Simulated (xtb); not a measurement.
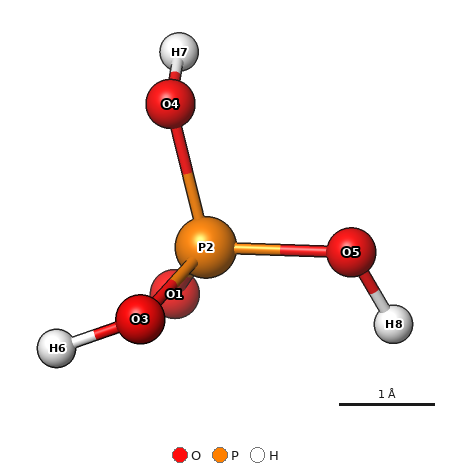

*The starting structure (ball-and-stick view, seen at a tilt; atoms are numbered from 1 in the order of the input).*

Bond lengths as drawn: H–O 0.96 Å and O–P 1.46 to 1.58 Å.

**Geometry relaxation of PH₃O₄ (part 1 of 3)**

- system: PH₃O₄
- method: GFN2-xTB (xtb 6.7.1)

The geometry comes from this level: PBE0-D4/def2-TZVP.

**Input file (geom.xyz)**
```
8

O     -1.27150     0.44640     0.87300
P     -0.11480     0.04000     0.07910
O      1.24130    -0.15160     0.87410
O      0.31420     1.02970    -1.08030
O     -0.24940    -1.33800    -0.68940
H      1.31260     0.47000     1.60580
H     -0.44870     1.47100    -1.46800
H     -0.78370    -1.96750    -0.19420
```

Machine: 1 thread of Intel Xeon @ 2.50GHz (Skylake/Cascade Lake), 16 GiB of memory available, shared host.

Launch command:
```bash
xtb --gfn2 --ohess vtight -P 1 -- geom.xyz | tee xtb.out
```

**Log**
```
* xtb version 6.7.1
   ID    Z sym.   atoms
    1    8 O      1, 3-5
    2   15 P      2
    3    1 H      6-8

           -------------------------------------------------
          |                Calculation Setup                |
           -------------------------------------------------

          program call               : xtb --gfn2 --ohess vtight -P 1 -- geom.xyz
          coordinate file            : geom.xyz
          omp threads                :                     1

           -------------------------------------------------
          |                 G F N 2 - x T B                 |
           -------------------------------------------------

      * Hamiltonian:
        H0-scaling (s, p, d)           1.850000    2.230000    2.230000
        zeta-weighting                 0.500000
      * Dispersion:
        s8                             2.700000
        a1                             0.520000
        a2                             5.000000
        s9                             5.000000
      * Repulsion:
        kExp                           1.500000    1.000000
        rExp                           1.000000
      * Coulomb:
        alpha                          2.000000
        third order                    shell-resolved
        anisotropic                    true
        a3                             3.000000
        a5                             4.000000
        cn-shift                       1.200000
        cn-exp                         4.000000
        max-rad                        5.000000

          ...................................................
          :                      SETUP                      :
          :.................................................:
          :  # basis functions                  29          :
          :  # atomic orbitals                  28          :
          :  # shells                           14          :
          :  # electrons                        32          :
          :  max. iterations                   250          :
          :  Hamiltonian                  GFN2-xTB          :
          :  restarted?                      false          :
          :  GBSA solvation                  false          :
          :  PC potential                    false          :
          :  electronic temp.          300.0000000     K    :
          :  accuracy                    1.0000000          :
          :  -> integral cutoff          0.2500000E+02      :
          :  -> integral neglect         0.1000000E-07      :
          :  -> SCF convergence          0.1000000E-05 Eh   :
          :  -> wf. convergence          0.1000000E-03 e    :
          :  Broyden damping             0.4000000          :
          :  net charge                          0          :
          :  unpaired electrons                  0          :
          ...................................................

 iter      E             dE          RMSdq      gap      omega  full diag
   1    -20.5118365 -0.205118E+02  0.922E+00   12.59       0.0  T
   2    -20.5560152 -0.441787E-01  0.530E+00   11.50       1.0  T
   3    -20.5683867 -0.123715E-01  0.142E+00   10.76       1.0  T
   4    -20.5700832 -0.169650E-02  0.685E-01   10.98       1.0  T
   5    -20.5702329 -0.149673E-03  0.223E-01   10.92       1.0  T
   6    -20.5701458  0.870289E-04  0.283E-01   11.07       1.0  T
   7    -20.5702912 -0.145340E-03  0.443E-02   10.98       1.0  T
   8    -20.5702940 -0.277912E-05  0.740E-03   10.99       4.8  T
   9    -20.5702940 -0.503809E-07  0.297E-03   10.99      11.9  T
  10    -20.5702940 -0.141293E-07  0.265E-04   10.99     133.4  T
  11    -20.5702940 -0.977103E-10  0.169E-04   10.99     209.5  T

   *** convergence criteria satisfied after 11 iterations ***

         #    Occupation            Energy/Eh            Energy/eV
      -------------------------------------------------------------
         1        2.0000           -0.7471462             -20.3309
       ...           ...                  ...                  ...
        10        2.0000           -0.5620874             -15.2952
        11        2.0000           -0.5117298             -13.9249
        12        2.0000           -0.5116308             -13.9222
        13        2.0000           -0.5098418             -13.8735
        14        2.0000           -0.4795718             -13.0498
        15        2.0000           -0.4431188             -12.0579
        16        2.0000           -0.4431123             -12.0577 (HOMO)
        17                         -0.0393227              -1.0700 (LUMO)
        18                         -0.0172595              -0.4697
        19                         -0.0171749              -0.4674
        20                          0.0564940               1.5373
        21                          0.1255144               3.4154
       ...                                ...                  ...
        28                          1.1816489              32.1543
      -------------------------------------------------------------
                  HL-Gap            0.4037896 Eh           10.9877 eV
             Fermi-level           -0.2412175 Eh           -6.5639 eV

 SCC (total)                   0 d,  0 h,  0 min,  0.006 sec
 SCC setup                      ...        0 min,  0.000 sec (  1.550%)
 Dispersion                     ...        0 min,  0.000 sec (  0.529%)
 classical contributions        ...        0 min,  0.000 sec (  0.336%)
 integral evaluation            ...        0 min,  0.001 sec ( 15.031%)
 iterations                     ...        0 min,  0.003 sec ( 50.653%)
 molecular gradient             ...        0 min,  0.002 sec ( 29.075%)
 printout                       ...        0 min,  0.000 sec (  2.007%)

         :::::::::::::::::::::::::::::::::::::::::::::::::::::
         ::                     SUMMARY                     ::
         :::::::::::::::::::::::::::::::::::::::::::::::::::::
         :: total energy             -20.457953042177 Eh    ::
         :: gradient norm              0.021843431463 Eh/a0 ::
         :: HOMO-LUMO gap             10.987673263120 eV    ::
         ::.................................................::
         :: SCC energy               -20.570292357238 Eh    ::
         :: -> isotropic ES            0.112822869789 Eh    ::
         :: -> anisotropic ES         -0.002136592123 Eh    ::
         :: -> anisotropic XC         -0.001711543364 Eh    ::
         :: -> dispersion             -0.004305843531 Eh    ::
         :: repulsion energy           0.112339315061 Eh    ::
         :: add. restraining           0.000000000000 Eh    ::
         :: total charge              -0.000000000000 e     ::
         :::::::::::::::::::::::::::::::::::::::::::::::::::::

      -----------------------------------------------------------
     |                   =====================                   |
     |                        A N C O P T                        |
     |                   =====================                   |
     |               Approximate Normal Coordinate               |
     |                Rational Function Optimizer                |
      -----------------------------------------------------------
      -----------------------------------------------------------
     |                   =====================                   |
     |                        A N C O P T                        |
     |                   =====================                   |
     |               Approximate Normal Coordinate               |
     |                Rational Function Optimizer                |
      -----------------------------------------------------------

          ...................................................
          :                      SETUP                      :
          :.................................................:
          :   optimization level         verytight          :
          :   max. optcycles                   200          :
          :   ANC micro-cycles                  20          :
          :   degrees of freedom                18          :
          :.................................................:
          :   RF solver                   davidson          :
          :   write xtbopt.log                true          :
          :   linear?                        false          :
          :   energy convergence         0.1000000E-06 Eh   :
          :   grad. convergence          0.2000000E-03 Eh/α :
          :   maxmium RF displ.          1.0000000          :
          :   Hlow (freq-cutoff)         0.1000000E-01      :
          :   Hmax (freq-cutoff)         5.0000000          :
          :   S6 in model hess.         20.0000000          :
          ...................................................

generating ANC from exact Hessian ...
Using Lindh-Hessian (1995)
 Shifting diagonal of input Hessian by    0.0000000000000000
 Lowest  eigenvalues of input Hessian
    0.000000    0.000000    0.000000    0.000000    0.000000    0.000000
    0.050108    0.050169    0.115374    0.134188    0.134346    0.170053
    0.266052    0.266298    0.301501    0.573746    0.574113    1.043663
 Highest eigenvalues
    1.268632    1.268875    1.424736    2.293032    2.293702    3.252581

........................................................................
.............................. CYCLE    1 ..............................
........................................................................

 iter      E             dE          RMSdq      gap      omega  full diag
   1    -20.5702940 -0.205703E+02  0.150E-05   10.99       0.0  T
   2    -20.5702940 -0.230926E-12  0.698E-06   10.99    5066.0  T
   3    -20.5702940 -0.461853E-13  0.326E-06   10.99   10845.3  T
     SCC iter.                  ...        0 min,  0.001 sec
     gradient                   ...        0 min,  0.002 sec
 * total energy  :   -20.4579530 Eh     change       -0.4692069E-10 Eh
   gradient norm :     0.0218428 Eh/α   predicted     0.0000000E+00 (-100.00%)
   displ. norm   :     0.0265620 α      lambda       -0.4005133E-03
   maximum displ.:     0.0184557 α      in ANC's #6, #15, #3, ...

........................................................................
.............................. CYCLE    2 ..............................
........................................................................

 iter      E             dE          RMSdq      gap      omega  full diag
   1    -20.5726917 -0.205727E+02  0.343E-02   11.04       0.0  T
   2    -20.5726919 -0.260572E-06  0.219E-02   11.03       1.6  T
   3    -20.5726920 -0.104005E-06  0.323E-03   11.03      11.0  T
   4    -20.5726921 -0.597314E-08  0.157E-03   11.03      22.5  T
   5    -20.5726921 -0.892040E-09  0.509E-04   11.03      69.4  T
   6    -20.5726921 -0.116902E-09  0.155E-04   11.03     227.9  T
     SCC iter.                  ...        0 min,  0.001 sec
     gradient                   ...        0 min,  0.002 sec
 * total energy  :   -20.4582343 Eh     change       -0.2812698E-03 Eh
   gradient norm :     0.0079776 Eh/α   predicted    -0.2004000E-03 ( -28.75%)
   displ. norm   :     0.0324048 α      lambda       -0.1662269E-03
   maximum displ.:     0.0202515 α      in ANC's #6, #3, #9, ...

........................................................................
.............................. CYCLE    3 ..............................
........................................................................

 iter      E             dE          RMSdq      gap      omega  full diag
   1    -20.5736335 -0.205736E+02  0.264E-02   11.04       0.0  T
   2    -20.5736341 -0.668670E-06  0.172E-02   11.03       2.1  T
   3    -20.5736342 -0.708234E-07  0.847E-03   11.03       4.2  T
   4    -20.5736342 -0.186865E-07  0.178E-03   11.03      19.9  T
   5    -20.5736342 -0.116340E-08  0.475E-04   11.03      74.4  T
   6    -20.5736342 -0.152770E-09  0.158E-04   11.03     223.4  T
     SCC iter.                  ...        0 min,  0.001 sec
     gradient                   ...        0 min,  0.002 sec
 * total energy  :   -20.4583407 Eh     change       -0.1063538E-03 Eh
   gradient norm :     0.0042866 Eh/α   predicted    -0.8320173E-04 ( -21.77%)
   displ. norm   :     0.0285313 α      lambda       -0.6385961E-04
   maximum displ.:     0.0188098 α      in ANC's #3, #6, #9, ...

........................................................................
.............................. CYCLE    4 ..............................
........................................................................

 iter      E             dE          RMSdq      gap      omega  full diag
   1    -20.5732899 -0.205733E+02  0.285E-02   11.02       0.0  T
   2    -20.5732907 -0.863092E-06  0.132E-02   11.01       2.7  T
   3    -20.5732908 -0.492689E-07  0.694E-03   11.01       5.1  T
   4    -20.5732908 -0.113430E-07  0.145E-03   11.01      24.3  T
   5    -20.5732908 -0.953918E-09  0.384E-04   11.01      92.1  T
   6    -20.5732908 -0.111211E-09  0.991E-05   11.01     356.7  T
     SCC iter.                  ...        0 min,  0.002 sec
     gradient                   ...        0 min,  0.002 sec
 * total energy  :   -20.4583884 Eh     change       -0.4769534E-04 Eh
   gradient norm :     0.0045806 Eh/α   predicted    -0.3195562E-04 ( -33.00%)
   displ. norm   :     0.0329906 α      lambda       -0.5152629E-04
   maximum displ.:     0.0208969 α      in ANC's #3, #6, #9, ...

........................................................................
.............................. CYCLE    5 ..............................
........................................................................
```

The xtb run behind this (8 atoms in its input) needed 0.33 s of wall time on one thread of Intel Xeon Platinum 8259CL (Skylake/Cascade Lake). The machine was shared with other jobs.
